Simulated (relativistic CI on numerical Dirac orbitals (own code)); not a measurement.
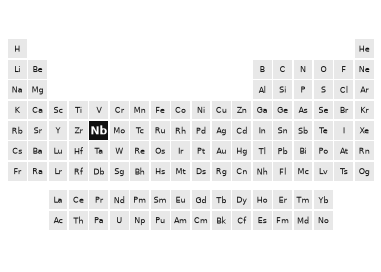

The place of niobium in the periodic table.

# Nb⁴⁺: relativistic CI calculation

- system: Nb⁴⁺.
- method: Dirac-Coulomb-Breit CI, KLI orbitals optimised for each configuration, model QED (radiative potential, 1s self-energy scaled to tabulated hydrogen-like ionisation energies) (relativistic CI on numerical Dirac orbitals, in-house)

What the run reported:

| quantity | value |
| --- | --- |
| outcome | ended with an error |

What went wrong:

The run ended with an error; the driver noted: KeyError(((4, 2), -3)).

Input:
```
atom Nb  Z=41  charge=4  electrons=37
nucleus A=93  rms_radius_fm=4.3240
hamiltonian dirac-coulomb  breit=on  qed=on  c_scale=1
orbitals kli  potential=per-configuration
slater_scale 1
correlation none
mixing on
configurations
  [Kr] 4d
end
```

The program writes its results to a structured record and prints no log; tables and figures of this report are taken from that record.
